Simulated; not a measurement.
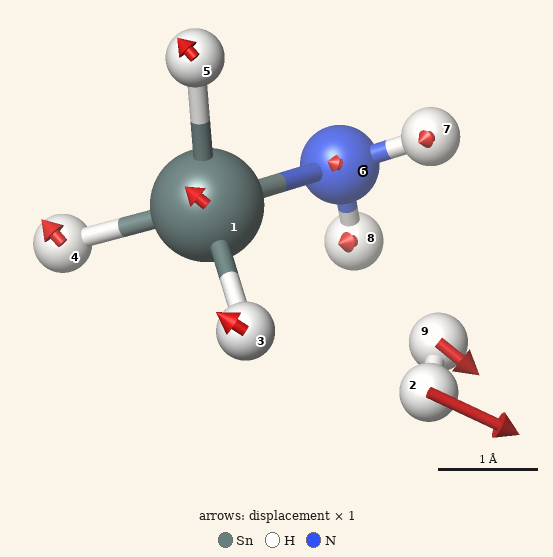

A relaxation of SnNH₇. The starting structure is drawn; red arrows show the displacements, at their true length. The two geometries are superimposed by the best rigid fit.

Style: ball-and-stick. Shown from a free direction.

The run was meant to prepare an end point of a later path (reaction) calculation, from a guessed geometry; whether the relaxed structure still is that end point isn't judged here.

The calculation used RKS PBE/def2-SVP.

The input:
```yaml
crystal:
  periodic: [false, false, false]
  atoms:
    - { symbol: Sn, position_ang: [-0.539658, 0.041147, -0.468583] }
    - { symbol: H, position_ang: [-0.08495, -0.065773, 2.447018] }
    - { symbol: H, position_ang: [0.954361, -0.130437, 0.396997] }
    - { symbol: H, position_ang: [-0.561268, 1.575555, -1.262842] }
    - { symbol: H, position_ang: [-0.727986, -1.263181, -1.586295] }
    - { symbol: "N", position_ang: [-2.31566, 0.019605, 0.633211] }
    - { symbol: H, position_ang: [-2.452846, -0.866022, 1.139042] }
    - { symbol: H, position_ang: [-2.405176, 0.785238, 1.314148] }
    - { symbol: H, position_ang: [-0.795516, -0.096132, 2.315804] }
basis:
  gaussian: { orbitals: def2-SVP }
hamiltonian:
  xc: pbe
relax:
  f_tol: 0.03
  max_steps: 50
output:
  orbitals: {}
```

Launched with:
```bash
dft run input.yaml --threads 1 --pin off --max-ram 2048MiB --backend cpu --events-out ev --progress --plain --runs-dir out
```

Atoms of which element are displaced furthest, and by how much?

Hydrogen: up to 1.06 Å, against 0.30 Å for tin.

What did the optimiser do to the structure, and how much energy did it gain?

Over 9 geometry steps the energy falls by 0.258 eV. The largest force component goes from 1.9 to 0.0079 eV/Å. The forces were under the threshold at step 6 (counted from 0), but the run went on from there. H2 moves most after the best rigid fit: 1.06 Å. Largest moves by element: H 1.06 Å, Sn 0.30 Å, N 0.15 Å. Near-neighbour distances that change, for instance: H2–H9 0.723 → 0.769 Å, Sn1–N6 2.090 → 2.078 Å, Sn1–H3 1.735 → 1.741 Å. Among the angles between lasting bonds that change: H3–Sn1–N6 117.9° → 114.9°, Sn1–N6–H8 114.5° → 111.9°. Cost: 20 s on 1 thread of Arm Neoverse V1 (shared host), peak memory 0.13 GiB.
